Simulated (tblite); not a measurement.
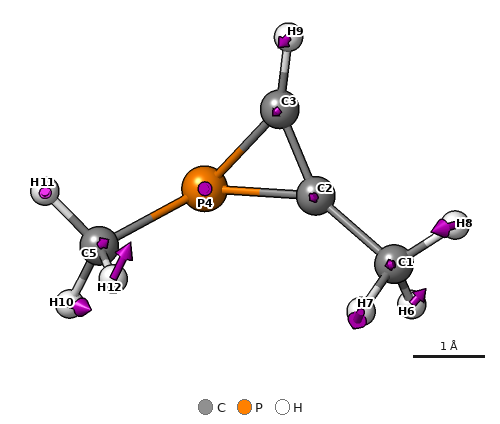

This is a relaxation of C4H7P. The starting structure is drawn; purple arrows show the displacements, at their true length. The two geometries are superimposed by the best rigid fit.

The picture is a ball-and-stick view, seen face on.

The calculation used tblite, GFN2-xTB geometry optimisation, gas phase. 

### What did the optimiser do to the structure, and how much energy did it gain?

The energy falls by 11.2 kcal/mol in 77 geometry steps. The atom that moves furthest after the best rigid fit is H12 (0.61 Å). By element the largest moves are H 0.61 Å, P 0.23 Å, C 0.19 Å. Some distances before and after: C1–C2 1.525 → 1.468 Å, C5–H10 1.120 → 1.089 Å, C3–H9 1.090 → 1.067 Å, C1–H6 1.106 → 1.090 Å. Among the angles between lasting bonds that change: C3–P4–C5 120.0° → 101.4°, C2–P4–C5 116.2° → 101.0°, C2–C1–H6 105.1° → 109.8°. Cost: 0.33 s on 1 thread of Arm Neoverse V1, with other jobs on the host.
